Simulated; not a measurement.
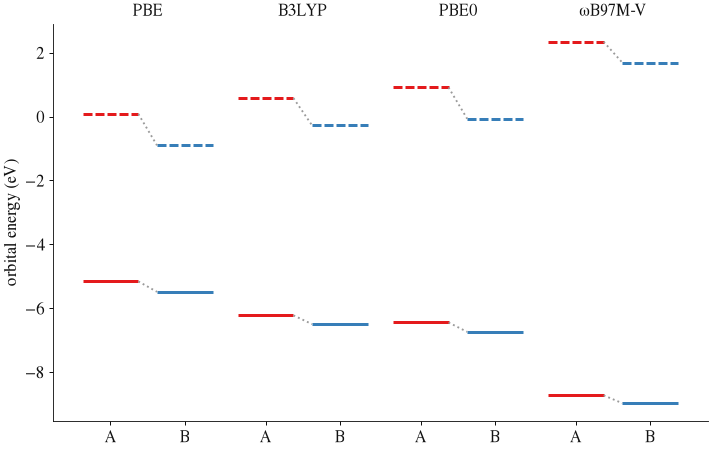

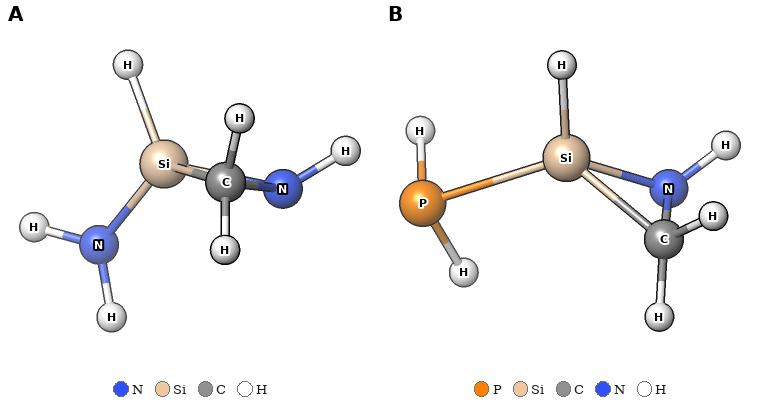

One change: A, CH₆N₂Si (SMILES N[Si@H]1CN1), becomes B, CH₆NPSi (SMILES P[Si@H]1CN1). NH₂ on Si is replaced by PH₂. HOMO (solid) and LUMO (dashed) computed in def2-TZVPP at PBE0-D4/def2-TZVP geometries, both minima by their frequencies, gas phase. Empty levels above zero depend strongly on the basis.

### What does the change do to HOMO and LUMO?

PBE: the HOMO falls by 0.33 eV, the LUMO falls by 0.98 eV, and the separation goes from 5.24 to 4.59 eV. B3LYP: the HOMO falls by 0.27 eV, the LUMO falls by 0.85 eV, and the separation goes from 6.80 to 6.22 eV. PBE0: the HOMO falls by 0.29 eV, the LUMO falls by 0.98 eV, and the separation goes from 7.36 to 6.67 eV. ωB97M-V: the HOMO falls by 0.25 eV, the LUMO falls by 0.65 eV, and the separation goes from 11.07 to 10.66 eV.

### Do the functionals agree on the effect?

They agree on the direction for both levels; the HOMO shift lies between −0.33 and −0.25 eV and the LUMO shift between −0.98 and −0.65 eV, while the separations themselves differ by up to 6.1 eV between functionals.
